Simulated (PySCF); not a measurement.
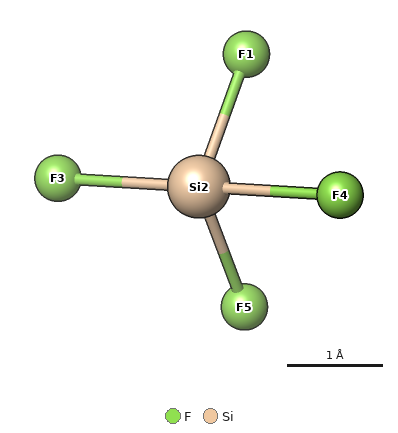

Fig. 1: The structure as given in the input (ball-and-stick view, seen at a tilt; atoms are numbered from 1 in the order of the input). Bond lengths as drawn: F–Si 1.63 to 1.74 Å.

Geometry relaxation of SiF$_{4}$ (charge −1)

The run: geometry relaxation of SiF$_{4}$, charge −1, multiplicity 2. Method and program: PBE0-D3(BJ)/ma-def2-SVP geometry optimisation, gas phase (PySCF 2.14.0).

### The program's output
```
step   0  E = -688.23442286  max force = 0.022887
step   1  E = -688.24032829  max force = 0.004309
step   2  E = -688.24053430  max force = 0.003090
step   3  E = -688.24072228  max force = 0.002814
step   4  E = -688.24070961  max force = 0.001294
step   5  E = -688.24074666  max force = 0.000802
step   6  E = -688.24077419  max force = 0.000655
step   7  E = -688.24078678  max force = 0.001098
step   8  E = -688.24080052  max force = 0.000202
optimisation converged
```

### Trajectory as extended XYZ (Å, eV, eV/Å), 9 frames, from step=0 to step=8
```
5
Properties=species:S:1:pos:R:3:forces:R:3 step=0 energy=-18727.81255
F     1.3946    0.0377    0.4038    1.1769  -0.0035   0.1506
Si   -0.2322    0.0784    0.2672   -0.0068  -0.0112   0.0116
F    -0.1568    1.7696   -0.1275   -0.4102  -0.1217   0.5308
F    -0.3051   -1.6139    0.6587   -0.3809   0.3623   0.4087
F    -0.6638   -0.2609   -1.2708   -0.3789  -0.2259  -1.1016
5
Properties=species:S:1:pos:R:3:forces:R:3 step=1 energy=-18727.97325
F     1.4638    0.0199    0.3354   -0.0411   0.0269  -0.1295
Si   -0.2019    0.0686    0.2328   -0.0252  -0.0318   0.0432
F    -0.2422    1.7751   -0.0220   -0.0077  -0.2216   0.0580
F    -0.3695   -1.5733    0.7327   -0.0471   0.1827   0.0169
F    -0.6134   -0.2795   -1.3475    0.1210   0.0438   0.0114
5
Properties=species:S:1:pos:R:3:forces:R:3 step=2 energy=-18727.97885
F     1.4593   -0.0915    0.2827   -0.0262  -0.0275   0.0770
Si   -0.1959    0.1102    0.2203   -0.0201  -0.1589   0.0431
F    -0.1152    1.7733   -0.1594    0.0158   0.1244  -0.0492
F    -0.5621   -1.4158    0.9277    0.0887   0.0832  -0.1117
F    -0.5500   -0.3655   -1.3395   -0.0583  -0.0213   0.0408
5
Properties=species:S:1:pos:R:3:forces:R:3 step=3 energy=-18727.98397
F     1.4628   -0.0268    0.2910   -0.0017   0.0340   0.0050
Si   -0.2013    0.0797    0.2319    0.0280   0.1447  -0.0597
F    -0.2105    1.7738   -0.0502    0.0112  -0.0625  -0.0049
F    -0.4465   -1.5077    0.8081   -0.0285  -0.1311   0.0647
F    -0.5680   -0.3093   -1.3489   -0.0089   0.0149  -0.0051
5
Properties=species:S:1:pos:R:3:forces:R:3 step=4 energy=-18727.98362
F     1.4620   -0.0264    0.3109   -0.0191  -0.0188  -0.0350
Si   -0.2005    0.0938    0.2263   -0.0082  -0.0591   0.0184
F    -0.1750    1.7668   -0.1333   -0.0205   0.0666   0.0200
F    -0.4654   -1.4776    0.8653    0.0063   0.0510  -0.0258
F    -0.5844   -0.3461   -1.3375    0.0415  -0.0396   0.0224
5
Properties=species:S:1:pos:R:3:forces:R:3 step=5 energy=-18727.98463
F     1.4611   -0.0283    0.3026   -0.0034   0.0038  -0.0128
Si   -0.2011    0.0943    0.2264    0.0001  -0.0413   0.0074
F    -0.1811    1.7708   -0.1275   -0.0135   0.0148   0.0088
F    -0.4667   -1.4751    0.8675    0.0015   0.0324  -0.0077
F    -0.5756   -0.3513   -1.3373    0.0154  -0.0097   0.0042
5
Properties=species:S:1:pos:R:3:forces:R:3 step=6 energy=-18727.98538
F     1.4626    0.0110    0.2905    0.0091   0.0337  -0.0071
Si   -0.2023    0.0864    0.2279   -0.0036  -0.0235   0.0103
F    -0.2410    1.7665   -0.1107    0.0121  -0.0062  -0.0001
F    -0.4162   -1.4924    0.8612   -0.0194   0.0018   0.0059
F    -0.5664   -0.3609   -1.3372    0.0017  -0.0057  -0.0090
5
Properties=species:S:1:pos:R:3:forces:R:3 step=7 energy=-18727.98572
F     1.4621    0.0272    0.2882    0.0029   0.0124   0.0080
Si   -0.2034    0.0878    0.2257   -0.0001   0.0564  -0.0152
F    -0.2531    1.7629   -0.1420    0.0066  -0.0233  -0.0013
F    -0.4135   -1.4751    0.8923   -0.0041  -0.0405   0.0089
F    -0.5555   -0.3924   -1.3324   -0.0053  -0.0051  -0.0004
5
Properties=species:S:1:pos:R:3:forces:R:3 step=8 energy=-18727.98610
F     1.4605    0.0559    0.2908    0.0024  -0.0082   0.0104
Si   -0.2056    0.0875    0.2240   -0.0019   0.0070   0.0009
F    -0.2785    1.7574   -0.1597   -0.0049  -0.0102  -0.0063
F    -0.3932   -1.4748    0.9059    0.0072   0.0069  -0.0049
F    -0.5465   -0.4155   -1.3293   -0.0029   0.0045  -0.0001
```

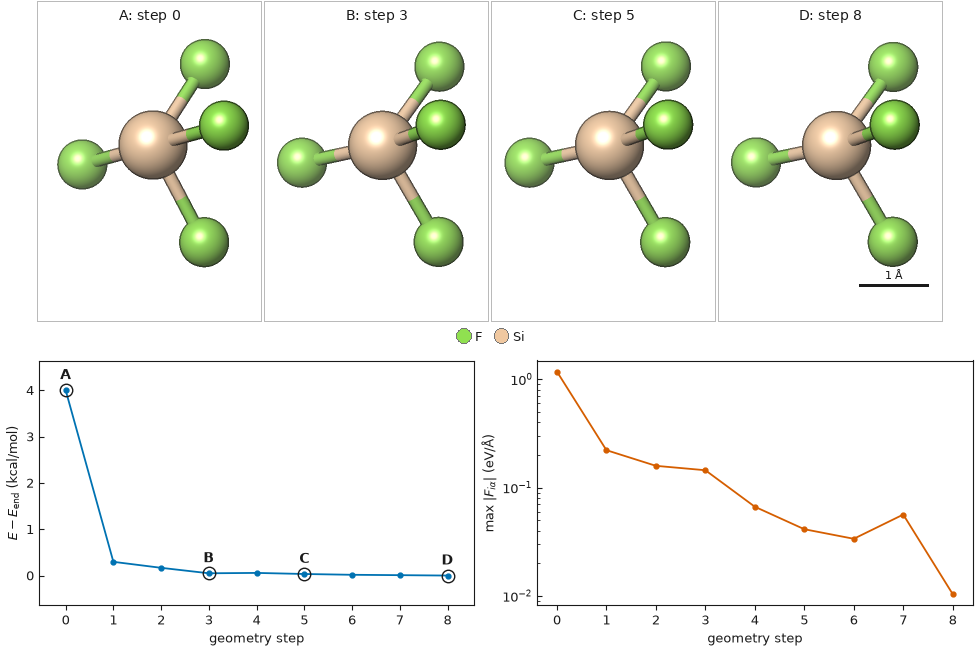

Fig. 2: Frames of the relaxation (ball-and-stick view, seen at a tilt) above the curves, on which the letters mark them (steps are counted from 0).

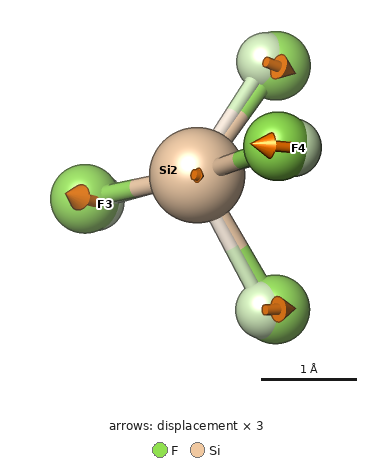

Fig. 3: Start (faint) and end (solid) with the displacements as orange arrows, magnified 3 times (ball-and-stick view, seen at a tilt). The two geometries are laid on each other by the best rigid fit. The energy falls by 4.00 kcal/mol in 8 geometry steps. The largest force component goes from 1.2 to 0.01 eV/Å. The largest moves after the best rigid fit, 0.16 Å, are those of F3 and F4. Largest moves by element: F 0.16 Å, Si 0.05 Å. Among the contacts that change: F1–Si2 1.633 → 1.668 Å, Si2–F3 1.738 → 1.715 Å. Among the angles that change: F3–Si2–F4 179.9° → 166.3°, F1–Si2–F5 109.7° → 103.6°, F1–Si2–F3 90.0° → 94.0°. (Atoms are counted from 1 in the order of the input.)

The run was set up as follows.

### The input
```
{"job": {"xc": "PBE0", "basis": "ma-def2-SVP", "d3": "d3bj", "grid": 1, "kind": "geom"}, "charge": -1, "multiplicity": 2}
F      1.394574     0.037652     0.403792
Si    -0.232196     0.078399     0.267219
F     -0.156830     1.769583    -0.127526
F     -0.305077    -1.613850     0.658719
F     -0.663830    -0.260909    -1.270780
```

The first line tells a small driver script what to run in PySCF; the rest is the geometry in Å.

Run as:
```bash
OMP_NUM_THREADS=1 python <driver script> task.json out
```

### Summary

- outcome: converged
- total energy: −688.240801 hartree
- ⟨S²⟩: 0.752
- point group: C2v
- hardware: 1 CPU thread, shared host
- wall time: 28 s
- peak memory: 0.42 GiB

Hardware used: one thread of Intel Xeon at 2.8 GHz. The machine was shared with other jobs.
